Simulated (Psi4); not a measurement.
**C2H5NS (SMILES [H]/N=C(/C)S) at BHLYP/cc-pVDZ**

What is the vertical ionisation energy of C2H5NS at BHLYP/cc-pVDZ? 

Program for the calculation: Psi4 1.11.

1 further run of the same task is left out (set aside as unsound or not needed).

### Step 1. The molecule

C2H5NS: 9 atoms, total charge 0, spin state singlet. As SMILES, `[H]/N=C(/C)S`. Geometry: relaxed at PBE0-D4/def2-TZVP. This is one conformer, not always the lowest.

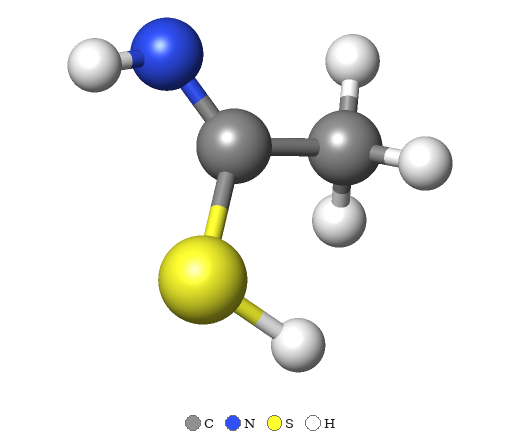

Viewed from a chosen angle; carbon grey, nitrogen blue, sulfur yellow, hydrogen white.

### Step 2. Energy and forces at BHLYP/cc-pVDZ

Contents of c2h5ns.inp:

```
memory 1600 mb

molecule system {
  C
  C 1 r2
  N 2 r3 1 a3
  S 2 r4 3 a4 1 d4
  H 1 r5 2 a5 3 d5
  H 1 r6 5 a6 2 d6
  H 1 r7 5 a7 6 d7
  H 3 r8 2 a8 1 d8
  H 4 r9 2 a9 3 d9

  r2 = 1.494251
  r3 = 1.262044
  a3 = 121.07247
  r4 = 1.780596
  a4 = 122.24244
  d4 = -179.99166
  r5 = 1.092752
  a5 = 110.60105
  d5 = -120.44911
  r6 = 1.092818
  a6 = 107.76417
  d6 = 120.99201
  r7 = 1.088853
  a7 = 109.48811
  d7 = 118.99761
  r8 = 1.018853
  a8 = 112.93399
  d8 = -179.99152
  r9 = 1.341658
  a9 = 97.75371
  d9 = -179.95637
  symmetry c1
}

set basis cc-pVDZ
set puream true
set e_convergence 1e-09
set d_convergence 1e-08
set scf_type pk
set dft_radial_points 99
set dft_spherical_points 590

gradient('bhhlyp')
```

The run is started by

```sh
$ psi4 -i c2h5ns.inp -o c2h5ns.out -n 1
```

c2h5ns.out:

```text
[...]
  Running in c1 symmetry.
[...]
  Nuclear repulsion =  154.765714573151513
[...]
  Multiplicity = 1
[...]
  Nalpha       = 20
  Nbeta        = 20
[...]
    Number of basis functions: 85
[...]
   @RKS iter   1:  -531.85105165940445   -2.57324e-01   7.61984e-03 ADIIS/DIIS
[...]
   @RKS iter  12:  -532.07073876181050   -4.77485e-12   4.26176e-09 DIIS
[...]
    Orbital Energies [Eh]
    ---------------------
    Doubly Occupied:
       1A    -90.075049     2A    -14.795497     3A    -10.677549
       4A    -10.605628     5A     -8.348998     6A     -6.206467
       7A     -6.203427     8A     -6.198986     9A     -1.046785
      10A     -0.878791    11A     -0.827849    12A     -0.641455
      13A     -0.562376    14A     -0.511764    15A     -0.509138
      16A     -0.475124    17A     -0.407991    18A     -0.395020
      19A     -0.330336    20A     -0.302223
[...]
  @RKS Final Energy:  -532.07073876181050
   => Energetics <=
    Nuclear Repulsion Energy =            154.7657145731515129
    One-Electron Energy =               -1036.9347018618429956
    Two-Electron Energy =                 373.4520717413362263
    DFT Exchange-Correlation Energy =     -23.3538232144552715
    Empirical Dispersion Energy =           0.0000000000000000
    VV10 Nonlocal Energy =                  0.0000000000000000
    Total Energy =                       -532.0707387618105031
[...]
 Multipole Moments:
 ------------------------------------------------------------------------------------
     Multipole            Electronic (a.u.)      Nuclear  (a.u.)        Total (a.u.)
 ------------------------------------------------------------------------------------
 L = 1.  Multiply by 2.5417464519 to convert [e a0] to [Debye]
 Dipole X            :          0.0011273           -0.0016026           -0.0004753
 Dipole Y            :          1.6013903           -0.9602846            0.6411057
 Dipole Z            :          4.2840427           -4.7493867           -0.4653440
 Magnitude           :                                                    0.7921880
[...]
  -Total Gradient:
     Atom            X                  Y                   Z
    ------   -----------------  -----------------  -----------------
       1        0.000035412153     0.000617505861     0.001792919179
       2       -0.000015451858     0.009402996916    -0.003752022292
       3        0.000000873924    -0.002673841155     0.003143037637
       4        0.000009483686    -0.005051993066    -0.003893281273
       5       -0.000702612374    -0.000257339031     0.000279504668
       6        0.000672960257    -0.000252166025     0.000267761879
       7        0.000000526120     0.000756057160     0.000004216471
       8       -0.000001189926    -0.001244585776     0.001390472183
       9       -0.000000006000    -0.001297870717     0.000767208746
[...]
```

Run time: 20 s. Hardware: 1 thread of AMD EPYC 9R45 (Zen 5), shared host; peak memory 1 GiB.

### Step 3. The doublet cation at the same level

Contents of c2h5ns.xyz:

```xyz
9
C2H5NS
C      0.539700     0.823300    -0.338400
C     -0.043800    -0.522700    -0.054500
N      0.371500    -1.552400    -0.654500
S     -1.341500    -0.591100     1.162800
H      0.969200     1.255300     0.568800
H     -0.231300     1.507700    -0.700900
H      1.316700     0.718700    -1.094000
H     -0.111800    -2.401800    -0.366400
H     -1.380200     0.716700     1.459800
```

Contents of job.py:

```python
import psi4

psi4.set_memory(1600000000)
psi4.set_num_threads(1)
psi4.core.set_output_file('c2h5ns.out', False)

with open('c2h5ns.xyz') as f:
    atoms = ''.join(f.readlines()[2:])
mol = psi4.geometry('1 2\n' + atoms + 'symmetry c1')

options = {'basis': 'cc-pVDZ', 'reference': 'uks', 'puream': True, 'e_convergence': 1e-09, 'd_convergence': 1e-08, 'scf_type': 'pk', 'dft_radial_points': 99, 'dft_spherical_points': 590, 'maxiter': 200}
psi4.set_options(options)

result = psi4.gradient("bhhlyp", molecule=mol)
print('gradient / Eh bohr^-1')
print(result.np.round(6))
for k, v in sorted(psi4.core.scalar_variables().items()):
    print(f'{k:45s} {v:18.10f}')
```

The run is started by

```sh
$ python job.py
```

c2h5ns.out, cut to the lines that bear on the results:

```text
[...]
  Running in c1 symmetry.
[...]
  Nuclear repulsion =  154.765682074114466
[...]
  Multiplicity = 2
[...]
  Nalpha       = 20
  Nbeta        = 19
[...]
    Number of basis functions: 85
[...]
   @UKS iter   1:  -531.49572068398777    9.80055e-02   7.47211e-03 ADIIS/DIIS
[...]
   @UKS iter  20:  -531.72399587374275   -3.25144e-11   8.55249e-09 DIIS
[...]
   @S^2 Observed:                8.040205442E-01
[...]
  @UKS Final Energy:  -531.72399587374275
   => Energetics <=
    Nuclear Repulsion Energy =            154.7656820741144656
    One-Electron Energy =               -1026.5013555451885168
    Two-Electron Energy =                 363.1901035046167294
    DFT Exchange-Correlation Energy =     -23.1784259072854724
    Empirical Dispersion Energy =           0.0000000000000000
    VV10 Nonlocal Energy =                  0.0000000000000000
    Total Energy =                       -531.7239958737427514
[...]
 Multipole Moments:
 ------------------------------------------------------------------------------------
     Multipole            Electronic (a.u.)      Nuclear  (a.u.)        Total (a.u.)
 ------------------------------------------------------------------------------------
 L = 1.  Multiply by 2.5417464519 to convert [e a0] to [Debye]
 Dipole X            :         -3.1180082            2.4484268           -0.6695814
 Dipole Y            :         -3.4464724            3.8849040            0.4384316
 Dipole Z            :          2.2686256           -1.5464687            0.7221569
 Magnitude           :                                                    1.0779945
[...]
  -Total Gradient:
     Atom            X                  Y                   Z
    ------   -----------------  -----------------  -----------------
       1        0.001488084674    -0.002945203120    -0.001963362693
       2        0.006338749211    -0.044864812907    -0.015034732081
       3        0.001287016372     0.033474651515     0.005520602248
       4       -0.006287267433     0.014749793644     0.008936089007
       5       -0.001524539608    -0.000127631231    -0.000281932916
       6        0.000124570966    -0.000456243285     0.001460461234
       7        0.000005916407     0.000857960414     0.000165003067
       8       -0.002050190053     0.006456139216     0.003212513991
       9        0.000618702324    -0.007145080950    -0.002015720753
[...]
```

On the terminal:

```text
gradient / Eh bohr^-1
[[ 1.4880e-03 -2.9450e-03 -1.9630e-03]
 [ 6.3390e-03 -4.4865e-02 -1.5035e-02]
 [ 1.2870e-03  3.3475e-02  5.5210e-03]
 [-6.2870e-03  1.4750e-02  8.9360e-03]
 [-1.5250e-03 -1.2800e-04 -2.8200e-04]
 [ 1.2500e-04 -4.5600e-04  1.4600e-03]
 [ 6.0000e-06  8.5800e-04  1.6500e-04]
 [-2.0500e-03  6.4560e-03  3.2130e-03]
 [ 6.1900e-04 -7.1450e-03 -2.0160e-03]]
CURRENT ENERGY                                   -531.7239958737
CURRENT REFERENCE ENERGY                         -531.7239958737
DD SOLVATION ENERGY                                 0.0000000000
DFT FUNCTIONAL TOTAL ENERGY                      -531.7239958737
DFT TOTAL ENERGY                                 -531.7239958737
DFT VV10 ENERGY                                     0.0000000000
DFT XC ENERGY                                     -23.1784259073
GRID ELECTRONS ALPHA                               20.0000012563
GRID ELECTRONS BETA                                19.0000012297
GRID ELECTRONS TOTAL                               39.0000024860
NUCLEAR REPULSION ENERGY                          154.7656820741
ONE-ELECTRON ENERGY                             -1026.5013555452
PCM POLARIZATION ENERGY                             0.0000000000
PE ENERGY                                           0.0000000000
SCF ITERATION ENERGY                             -531.7239958737
SCF ITERATIONS                                     20.0000000000
SCF TOTAL ENERGY                                 -531.7239958737
TWO-ELECTRON ENERGY                               363.1901035046
XC GRID RADIAL POINTS                              99.0000000000
XC GRID SPHERICAL POINTS                          590.0000000000
XC GRID TOTAL POINTS                           493123.0000000000
```

Wall time 37 s (1 thread of AMD EPYC 9R45 (Zen 5), shared host); peak memory 1 GiB.

### Step 4. Results

At BHLYP/cc-pVDZ:

```
                                          quantity          value
                      singlet C2H5NS: total energy  -532.07074 Eh
                     singlet C2H5NS: dipole moment         2.01 D
                       singlet C2H5NS: HOMO energy       -8.22 eV
                       singlet C2H5NS: LUMO energy        1.39 eV
                     singlet C2H5NS: HOMO–LUMO gap        9.62 eV
          singlet C2H5NS: largest force on an atom     0.521 eV/Å
                      doublet cation: total energy  -531.72400 Eh
doublet cation: HOMO energy (highest over α and β)      -15.60 eV
 doublet cation: LUMO energy (lowest over α and β)      -10.66 eV
                              doublet cation: ⟨S²⟩          0.804
          doublet cation: largest force on an atom     2.455 eV/Å
vertical ionisation energy (to the doublet cation)       9.435 eV
```

**Reading.** The vertical ionisation energy comes to 9.44 eV (910 kJ/mol). The largest force (singlet C2H5NS) is 0.52 eV/Å: the shape isn't a stationary point for this species at this level. The negative HOMO energy of the first species, 8.22 eV, lies 1.21 eV below that difference.
